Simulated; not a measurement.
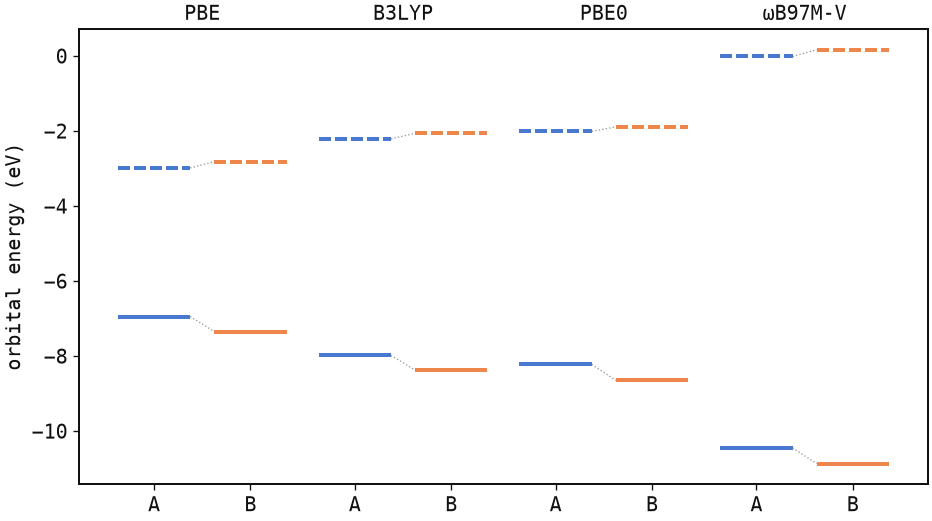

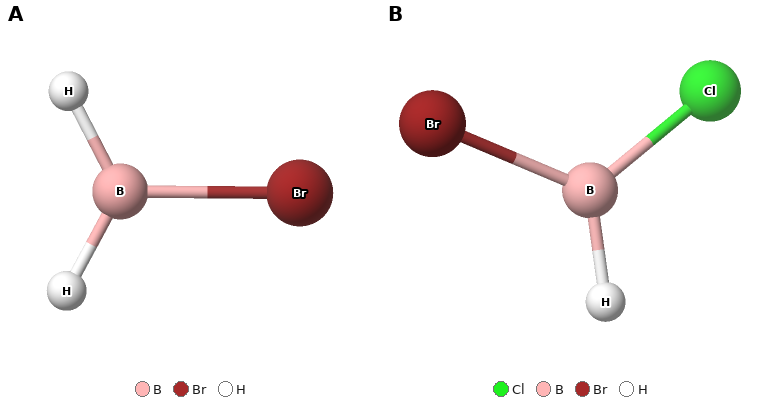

One change: A, BH₂Br (SMILES BBr), becomes B, BHBrCl (SMILES ClBBr). H on B is replaced by Cl. HOMO (solid) and LUMO (dashed) computed in def2-TZVPP at PBE0-D4/def2-TZVP geometries, both minima by their frequencies, gas phase. Empty levels above zero depend strongly on the basis.

What does the change do to HOMO and LUMO?

Answer. PBE: the HOMO falls by 0.40 eV, the LUMO rises by 0.17 eV, and the separation goes from 3.96 to 4.53 eV. B3LYP: the HOMO falls by 0.40 eV, the LUMO rises by 0.15 eV, and the separation goes from 5.77 to 6.31 eV. PBE0: the HOMO falls by 0.43 eV, the LUMO rises by 0.12 eV, and the separation goes from 6.21 to 6.76 eV. ωB97M-V: the HOMO falls by 0.42 eV, the LUMO rises by 0.18 eV, and the separation goes from 10.44 to 11.04 eV.

Do the functionals agree on the effect?

Answer. They agree on the direction for both levels; the HOMO shift lies between −0.43 and −0.40 eV and the LUMO shift between 0.12 and 0.18 eV, while the separations themselves differ by up to 6.5 eV between functionals.
